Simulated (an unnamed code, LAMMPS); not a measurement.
# Free surface of ionic liquid triethylsulfonium formate with water at 300 K (81 atoms) in motion, part 3 of 3

Aim: follow free surface of ionic liquid triethylsulfonium formate with water at 300 K (81 atoms) for a short time with forces from DFT, then look at structure and electrons in the last frame.

unnamed code; Kohn-Sham DFT, revPBE+D3(BJ), PAW (set soft_2), plane waves.

The cell: 21 C, 3 S, 50 H and 7 O. The network of contacts between molecules at the start is that of the classical potential that made the cell. The Brillouin zone is sampled at Γ only, in a cell whose shortest periodic width is 8 Å.

So far. Step 4 (Dynamics at 300 K): Over the second half of 200 fs the temperature averages 329 K with swings of 21 K r.m.s. The conserved energy stays within 0.10 meV/atom, peak to peak. From first frame to last O has the largest mean square displacement, 1.2 Å² at the end; the farthest move is 2.39 Å. The run spans 0.20 ps, too short for its means to be equilibrium values.

### Step 6. Single point at the last frame

The last frame is solved once more, with the analyses that the dynamics left out.

Input file input.yaml:

```yaml
crystal:
  lattice:
    - [8.48017, 0.0, 0.0]
    - [0.0, 8.48017, 0.0]
    - [0.0, 0.0, 21.22254]
  atoms:
    - { symbol: C, position: [0.89027, 0.19662, 0.57561] }
    - { symbol: C, position: [0.87251, 0.03956, 0.60352] }
    - { symbol: S, position: [0.70294, 0.9326, 0.57263] }
    - { symbol: C, position: [0.71782, 0.74374, 0.61154] }
    - { symbol: C, position: [0.84942, 0.63545, 0.58573] }
    - { symbol: C, position: [0.54019, 0.00545, 0.61958] }
    - { symbol: C, position: [0.39295, 0.98413, 0.57516] }
    - { symbol: H, position: [0.78926, 0.27489, 0.58226] }
    - { symbol: H, position: [0.99218, 0.26179, 0.59523] }
    - { symbol: H, position: [0.9048, 0.17583, 0.52462] }
    - { symbol: H, position: [0.97642, 0.96396, 0.60238] }
    - { symbol: H, position: [0.83668, 0.0592, 0.65439] }
    - { symbol: H, position: [0.60336, 0.68793, 0.6082] }
    - { symbol: H, position: [0.74578, 0.77716, 0.66157] }
    - { symbol: H, position: [0.84588, 0.52396, 0.6146] }
    - { symbol: H, position: [0.96508, 0.69237, 0.58794] }
    - { symbol: H, position: [0.8239, 0.6068, 0.53778] }
    - { symbol: H, position: [0.5546, 0.93992, 0.66224] }
    - { symbol: H, position: [0.55608, 0.1277, 0.62908] }
    - { symbol: H, position: [0.28179, 0.0035, 0.60144] }
    - { symbol: H, position: [0.40115, 0.86593, 0.55513] }
    - { symbol: H, position: [0.3962, 0.07555, 0.54002] }
    - { symbol: C, position: [0.06471, 0.28892, 0.00272] }
    - { symbol: C, position: [0.18185, 0.42975, 0.00453] }
    - { symbol: S, position: [0.3639, 0.37347, 0.0376] }
    - { symbol: C, position: [0.47542, 0.55687, 0.03477] }
    - { symbol: C, position: [0.43402, 0.65815, 0.09024] }
    - { symbol: C, position: [0.46774, 0.26274, 0.97431] }
    - { symbol: C, position: [0.41347, 0.10112, 0.95053] }
    - { symbol: H, position: [0.07442, 0.21803, 0.0465] }
    - { symbol: H, position: [0.10682, 0.20337, 0.96401] }
    - { symbol: H, position: [0.94671, 0.31899, 0.99497] }
    - { symbol: H, position: [0.14499, 0.51977, 0.03891] }
    - { symbol: H, position: [0.21064, 0.48709, 0.96158] }
    - { symbol: H, position: [0.59616, 0.5104, 0.03295] }
    - { symbol: H, position: [0.45832, 0.59457, 0.98656] }
    - { symbol: H, position: [0.50768, 0.76613, 0.0912] }
    - { symbol: H, position: [0.31242, 0.69694, 0.09057] }
    - { symbol: H, position: [0.46425, 0.5896, 0.13369] }
    - { symbol: H, position: [0.46972, 0.34739, 0.93683] }
    - { symbol: H, position: [0.57675, 0.23419, 0.99666] }
    - { symbol: H, position: [0.30122, 0.12387, 0.92806] }
    - { symbol: H, position: [0.49977, 0.05166, 0.91375] }
    - { symbol: H, position: [0.40431, 0.00703, 0.98283] }
    - { symbol: C, position: [0.36206, 0.67653, 0.79138] }
    - { symbol: C, position: [0.20656, 0.61488, 0.76251] }
    - { symbol: S, position: [0.13928, 0.4418, 0.80646] }
    - { symbol: C, position: [0.93083, 0.47073, 0.79153] }
    - { symbol: C, position: [0.85184, 0.49915, 0.85751] }
    - { symbol: C, position: [0.18095, 0.27405, 0.75727] }
    - { symbol: C, position: [0.15777, 0.12684, 0.79878] }
    - { symbol: H, position: [0.33271, 0.74005, 0.83167] }
    - { symbol: H, position: [0.41676, 0.75922, 0.75626] }
    - { symbol: H, position: [0.44326, 0.58217, 0.804] }
    - { symbol: H, position: [0.11421, 0.70185, 0.76685] }
    - { symbol: H, position: [0.20282, 0.56626, 0.71555] }
    - { symbol: H, position: [0.91526, 0.57129, 0.76147] }
    - { symbol: H, position: [0.88936, 0.36539, 0.76702] }
    - { symbol: H, position: [0.93717, 0.54919, 0.88801] }
    - { symbol: H, position: [0.75164, 0.57525, 0.84942] }
    - { symbol: H, position: [0.82106, 0.38641, 0.87786] }
    - { symbol: H, position: [0.29889, 0.30389, 0.74323] }
    - { symbol: H, position: [0.08295, 0.28805, 0.72504] }
    - { symbol: H, position: [0.1054, 0.02991, 0.76898] }
    - { symbol: H, position: [0.06665, 0.14851, 0.83584] }
    - { symbol: H, position: [0.27405, 0.08289, 0.81556] }
    - { symbol: O, position: [0.34241, 0.56855, 0.61969] }
    - { symbol: C, position: [0.38782, 0.43746, 0.60822] }
    - { symbol: O, position: [0.50738, 0.36673, 0.63347] }
    - { symbol: H, position: [0.32332, 0.35977, 0.57707] }
    - { symbol: O, position: [0.67306, 0.99844, 0.74955] }
    - { symbol: C, position: [0.78706, 0.94407, 0.77805] }
    - { symbol: O, position: [0.87935, 0.83677, 0.75642] }
    - { symbol: H, position: [0.82167, 0.99375, 0.82522] }
    - { symbol: O, position: [0.76875, 0.04173, 0.9718] }
    - { symbol: C, position: [0.72269, 0.94635, 0.01203] }
    - { symbol: O, position: [0.67065, 0.96812, 0.06678] }
    - { symbol: H, position: [0.73553, 0.80935, 0.99877] }
    - { symbol: O, position: [0.55288, 0.29347, 0.75511] }
    - { symbol: H, position: [0.60304, 0.18692, 0.75477] }
    - { symbol: H, position: [0.53334, 0.32518, 0.70975] }
kpoints:
  mp_grid: { grid: [1, 1, 1] }
hamiltonian:
  xc: revpbe
  dispersion: d3bj
scf:
  occupations: { method: gaussian, width: 0.05 }
output:
  forces: true
  populations: true
  dos:
    method: { smearing: { sigma: 0.08 } }
    de: 0.1
    projected: { site_lists: { C: [C], H: [H], O: [O], S: [S] } }
  eigenvalues: true
  write_density: true
  write_potential: true
  volumetric_format: npy
```

On the command line:

```sh
$ dft run input.yaml --threads 4 --pin off --max-ram 8192MiB --backend cpu --events-out ev --progress --plain --runs-dir out
```

Numbers of over 12 decimals in the logs are rounded to 6 here.

What it wrote:

```text
[...]
Crystal: 81 atoms, lattice volume = 1526.183 Å³
Basis set: ecut = 420 eV, 29823 PW (Γ), exchange–correlation on 120×120×288 points (8 copies of the dense FFT grid, shifted against one another)
Bands: 178, of which v1, the nominal top of the filled ones, is band 97 counted from 1 (96 counted from 0)
Symmetry: 1 space group operations
[...]
k-points: 1
[...]
SCF iter   1: F=—  HF=-12794.542377 eV  |F-HF|=—  |Δ(HF+E_count)|=         —  Δρ=5.89e-3  dr2=1.18e0  ethr=1.77e-3  ⟨swp⟩=5.0  Hψ=772  notcnv=0  defer=58
[...]
SCF iter  10: F=-12794.141450 eV  HF=-12794.141450 eV  |F-HF|=1.61e-8  |Δ(HF+E_count)|=   1.32e-8  Δρ=1.33e-6  dr2=1.88e-8  ethr=5.15e-11  ⟨swp⟩=21.0  Hψ=1802  notcnv=0
SCF 1 converged in 10 iterations: F = -12794.141450 eV  dr2 = 1.88e-8
[...]
WARN: The output density's exchange-correlation potential varies sharply where the density is thin. Do not read a vacuum level from v_tot or v_xc, or from such a field of the output density. On a cell that repeats whose density bears no net charge and no dipole along the vacuum's axis use v_es (v_loc + v_h of the components); [...]
SCF converged after 10 iterations
Free energy (F): -12794.141450 eV
[...]
Internal energy: -12794.141450 eV  (E = F + TS)
E sigma→0 (E₀):  -12794.141450 eV
Fermi energy:    -0.197349 eV
[...]
--- Forces (eV/Å), atoms counted from 1 ---
  atom   1  C      0.49909798     1.07735467    -1.63337829
  atom   2  C     -1.03979211    -0.35883117     3.13688905
  atom   3  S      0.26994618    -0.04410373    -0.42863897
  atom   4  C      1.55796957    -0.16104712     0.96067300
  atom   5  C     -0.56467039     0.04036004     1.12114933
  atom   6  C     -0.92139198    -0.22488288    -1.73615482
  atom   7  C      0.58032330    -0.20280245     1.59469384
  atom   8  H     -0.35781668    -0.15592347     0.09116088
  atom   9  H     -0.05100726    -0.40404427    -0.25347157
  atom  10  H      0.29414947     0.71097243    -0.06651718
  atom  11  H      0.15069058    -0.22824685    -0.22154985
  atom  12  H      0.49460280    -0.70797896    -0.65828046
  atom  13  H     -0.55505682    -0.08747426     0.00107062
  atom  14  H     -0.30214888    -0.28791911    -0.46821952
[...]
atom  80  H     -0.35061786     0.30375952    -0.09992441
  atom  81  H      0.43953361    -0.22024108     0.66990586
  max |Σ_I F_I| component: 9.12e-5 eV/Å
--- Band table (eV) ---
[...]
--- Löwdin populations: 81 sites ---
  site symbol       q [e]
     0      C      4.4442
     1      C      4.3338
     2      S      5.2368
[...]
80      H      0.6357
  spilling = 0.015590 (of n_electrons = 194.000000)
```

The job ended after 8.2 s (4 threads of Arm Neoverse V2, shared host; peak memory 1.3 GiB).

The program notes that the exchange-correlation potential is rough where the density is thin.

Read from the output:

| Item | Value |
| --- | --- |
| free energy | -12794.1414 eV |
| free energy per atom | -157.9524 eV/atom |
| SCF cycles | 10 |
| r.m.s. force component | 0.8458 eV/Å |
| longest force | 3.745 eV/Å |
| Fermi energy | -0.1973 eV |
| gap (highest filled to lowest empty level) | 2.746 eV |
| spilling of the projection | 0.01559 |

Neighbours are counted within 1.34 Å (H-C), 1.21 Å (H-O), 1.85 Å (C-C), 1.73 Å (C-O), 2.21 Å (C-S), the cutoffs taken from the dynamics.

Length of the force by element and coordination:

| element | coordination | atoms | mean length of the force (eV/Å) | spread | least | most |
| --- | --- | --- | --- | --- | --- | --- |
| C | all | 21 | 2.03 | 0.757 | 1.17 | 3.66 |
| C | 3 | 3 | 2.87 | 0.657 | 2.06 | 3.66 |
| C | 4 | 18 | 1.89 | 0.680 | 1.17 | 3.54 |
| H | all | 50 | 0.878 | 0.437 | 0.251 | 2.13 |
| O | all | 7 | 1.28 | 1.17 | 0.378 | 3.74 |
| O | 1 | 6 | 1.43 | 1.20 | 0.409 | 3.74 |
| O | 2 | 1 | 0.378 | 0 | 0.378 | 0.378 |
| S | all | 3 | 1.27 | 0.590 | 0.508 | 1.94 |

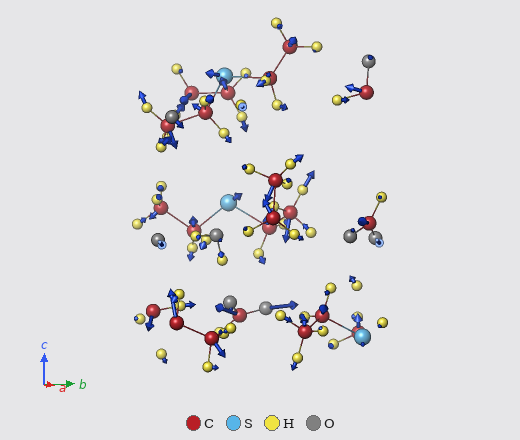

Forces as arrows; the longest in the cell is 3.74 eV/Å. Bonds to atoms that aren't drawn are left out. Some periodic images of atoms are drawn too.

Löwdin charges by element and coordination (they lack the spilled electrons, 0.037 e an atom on average):

| element | coordination | atoms | mean charge (e) | spread | least | most |
| --- | --- | --- | --- | --- | --- | --- |
| C | all | 21 | -0.277 | 0.293 | -0.461 | 0.444 |
| C | 3 | 3 | 0.431 | 0.0094 | 0.423 | 0.444 |
| C | 4 | 18 | -0.394 | 0.0515 | -0.461 | -0.329 |
| H | all | 50 | 0.211 | 0.0533 | -0.0145 | 0.374 |
| O | all | 7 | -0.576 | 0.0903 | -0.783 | -0.495 |
| O | 1 | 6 | -0.542 | 0.0349 | -0.582 | -0.495 |
| O | 2 | 1 | -0.783 | 0 | -0.783 | -0.783 |
| S | all | 3 | 0.770 | 0.0157 | 0.754 | 0.791 |

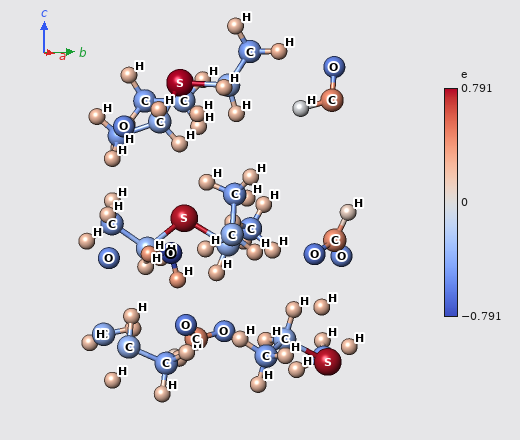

Atoms coloured by Löwdin charge. Bonds to atoms that aren't drawn are left out. Some periodic images of atoms are drawn too.

Density of states as counts of states in windows of 1 eV (from the Fermi level), total and the larger projections:

| from (eV) | to (eV) | total | C p | H s | O p | S p |
| --- | --- | --- | --- | --- | --- | --- |
| -10 | -9 | 15.5 | 8.8 | 3.5 | 0.4 | 1.5 |
| -9 | -8 | 18.0 | 9.8 | 4.3 | 1.7 | 1.1 |
| -8 | -7 | 19.8 | 11.7 | 4.3 | 2.0 | 0.7 |
| -7 | -6 | 32.7 | 16.2 | 8.2 | 5.7 | 1.1 |
| -6 | -5 | 21.2 | 9.8 | 4.8 | 3.3 | 2.4 |
| -5 | -4 | 6.0 | 1.2 | 0.8 | 1.7 | 1.8 |
| -4 | -3 | 0.0 | 0.0 | 0.0 | 0.0 | 0.0 |
| -3 | -2 | 12.5 | 0.2 | 0.5 | 11.6 | 0.0 |
| -2 | -1 | 7.5 | 0.1 | 0.7 | 6.5 | 0.0 |
| -1 | 1 | 0.0 | 0.0 | 0.0 | 0.0 | 0.0 |
| 1 | 2 | 13.6 | 3.4 | 1.5 | 0.0 | 4.0 |
| 2 | 3 | 9.2 | 1.7 | 2.2 | 0.1 | 0.5 |
| 3 | 4 | 26.9 | 5.6 | 5.1 | 1.6 | 0.6 |
| 4 | 5 | 25.6 | 3.4 | 5.3 | 0.6 | 0.3 |

The curve was stored every 0.10 eV, coarse against its broadening of 0.08 eV, so these counts are rough.

Between -23 and -10 eV lie 61 more states.

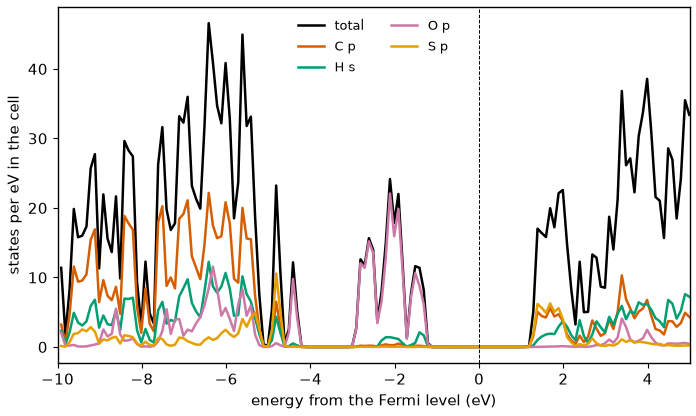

Total and projected density of states, with the broadening of the input.

The levels nearest the highest filled one (over half full), pooled over k-points and spins:

| level less the highest filled one (eV) | occupation |
| --- | --- |
| -0.737 | 2 |
| -0.702 | 2 |
| -0.554 | 2 |
| -0.491 | 2 |
| -0.178 | 2 |
| 0 | 2 |
| 2.75 | 0 |
| 2.85 | 0 |
| 2.99 | 0 |
| 3.08 | 0 |
| 3.20 | 0 |
| 3.30 | 0 |

Planar average of the electrostatic potential energy along the normal, with the Fermi level as zero, after a running mean with a triangular window 4 Å wide at its base:

| height (Å) | potential energy (eV) |
| --- | --- |
| 0.0 | -1.88 |
| 0.9 | -1.35 |
| 1.6 | 0.04 |
| 2.5 | 1.71 |
| 3.4 | 2.63 |
| 4.3 | 2.93 |
| 5.0 | 2.95 |
| 5.9 | 2.91 |
| 6.8 | 2.87 |
| 7.5 | 2.84 |
| 8.4 | 2.79 |
| 9.3 | 2.71 |
| 10.2 | 2.24 |
| 10.9 | 0.99 |
| 11.8 | -1.42 |
| 12.7 | -2.70 |
| 13.6 | -1.28 |
| 14.3 | 0.25 |
| 15.2 | -0.10 |
| 16.1 | -2.00 |
| 16.8 | -2.36 |
| 17.7 | -0.94 |
| 18.6 | 0.61 |
| 19.5 | 0.58 |
| 20.2 | -0.53 |
| 21.1 | -1.79 |

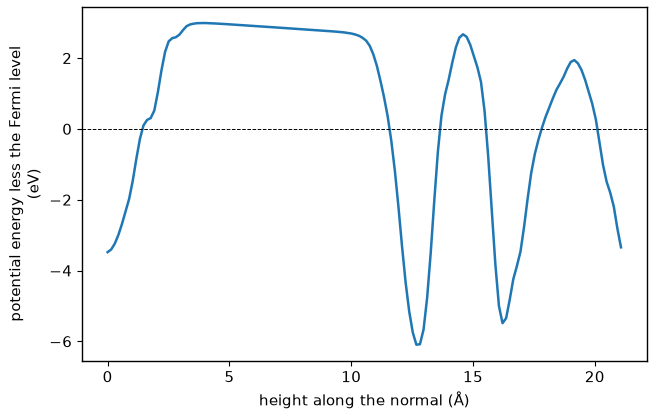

Planar average of the electrostatic potential energy; the dashed line is the Fermi level.

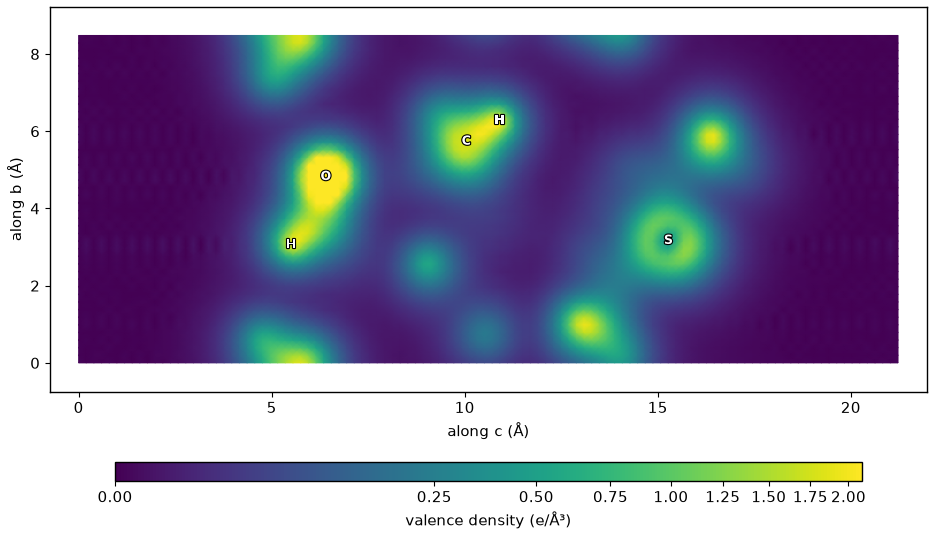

Valence density in the cb plane at fractional x = 0.342, with atoms of S and C and H and O within 0.2 Å of it. It is the smooth field of the valence electrons, not physical close to the nuclei. The colour scale is stretched toward low values.

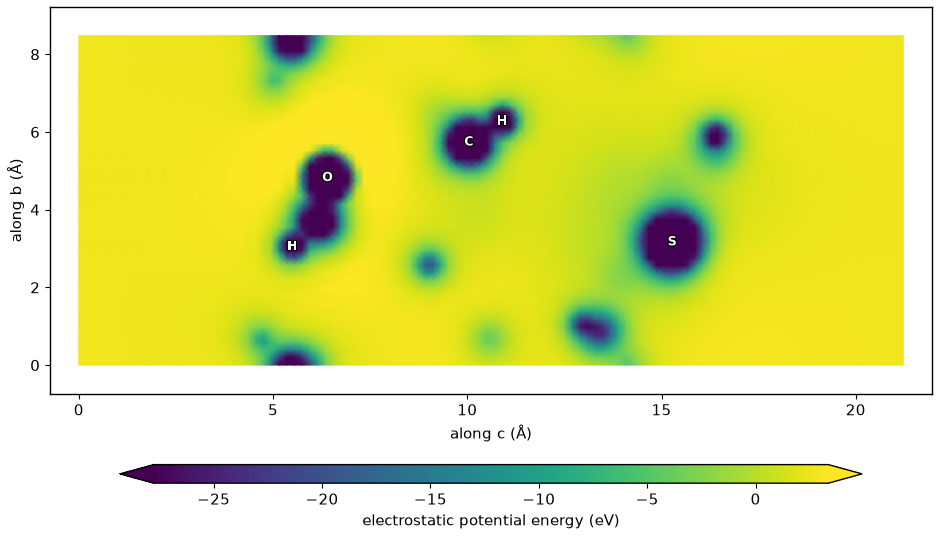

Electrostatic potential energy in the cb plane at fractional x = 0.342, with atoms of S and C and H and O within 0.2 Å of it. With pseudopotentials it is smooth inside the atoms' cores, unlike the true potential.

Mean Löwdin charges: C -0.28, H +0.21, O -0.58, S +0.77 e (they miss 1.6 % of the electrons, so they add up to more than the cell's charge).

The surroundings of C24, picked at random, nearest first, numbered as they follow in the input and with coordinates relative to it.

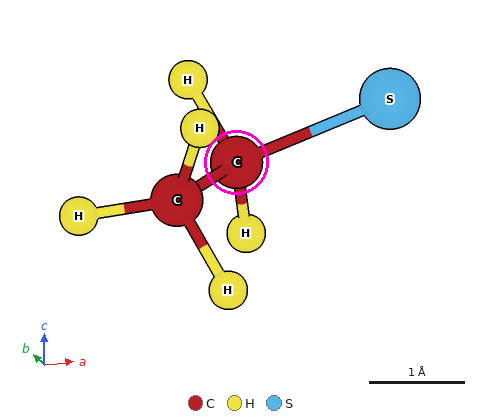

The atoms of the table, within 2.2 Å (arrows a, b, c point along x, y, z); some may hide others; the central atom is ringed.

| atom | x | y | z | distance (Å) | bonds | Löwdin charge (e) | Fx | Fy | Fz (eV/Å) |
| --- | --- | --- | --- | --- | --- | --- | --- | --- | --- |
| C24 | 0.00 | 0.00 | 0.00 | 0.00 | 4 | -0.37 | -1.27 | -0.32 | 1.27 |
| H34 | 0.24 | 0.49 | -0.91 | 1.06 | 1 | 0.21 | -0.17 | 0.43 | -1.30 |
| H33 | -0.31 | 0.76 | 0.73 | 1.10 | 1 | 0.22 | -0.32 | 0.10 | -0.19 |
| C23 | -0.99 | -1.19 | -0.04 | 1.55 | 4 | -0.43 | 3.08 | -1.60 | -0.72 |
| S25 | 1.54 | -0.48 | 0.70 | 1.76 | 3 | 0.79 | 0.76 | -1.76 | 0.33 |
| H31 | -0.64 | -1.92 | -0.86 | 2.20 | 1 | 0.18 | -0.84 | 1.01 | 0.99 |
| H30 | -0.91 | -1.80 | 0.89 | 2.20 | 1 | 0.21 | -0.20 | 0.37 | -0.19 |
| H32 | -1.99 | -0.94 | -0.20 | 2.21 | 1 | 0.24 | -1.60 | 0.59 | -0.33 |

The column of bonds counts only the pairs H-C within 1.34 Å, H-O within 1.21 Å, C-C within 1.85 Å, C-O within 1.73 Å, C-S within 2.21 Å; other neighbours, such as metal atoms beside each other in a compound, aren't counted, and periodic images can show an atom twice.

### Step 7. Summary of results

```yaml
mean_temperature_second_half: 328.7 K
temperature_swing_second_half: 20.74 K
slope_of_the_conserved_energy_against_time_by_least_squares: -0.2178 meV/atom/ps
free_energy_per_atom: -157.9524 eV/atom
r_m_s_force_component: 0.8458 eV/Å
spacing_of_highest_filled_and_lowest_empty_level: 2.746 eV
wall_time_of_the_3_dft_runs: 17 min
```

What this shows: Over the second half of 200 fs the temperature averages 329 K with swings of 21 K r.m.s. The conserved energy stays within 0.10 meV/atom, peak to peak. The run spans 0.20 ps, too short for its means to be equilibrium values. With the cutoffs above, 86 % of C atoms have 4, all H atoms have 1, 86 % of O atoms have 1 and all S atoms have 3 bonded neighbours. The highest filled and lowest empty levels differ by 2.75 eV (at Γ alone); a semilocal functional tends to put such gaps too low.

Caveats: The network of contacts between molecules at the start is that of the classical potential that made the cell; DFT moved the atoms only locally, and no bond changed.

[Logs are printed without paths, hosts, clocks, repeated set-up lines and the standing remarks that a program may print on its own settings, such as how far it seeks lower states.]

[Hosts, paths, dates, database ids (printed as entryN), source tags and the programs' standing remarks are cut or masked in the printed files.]
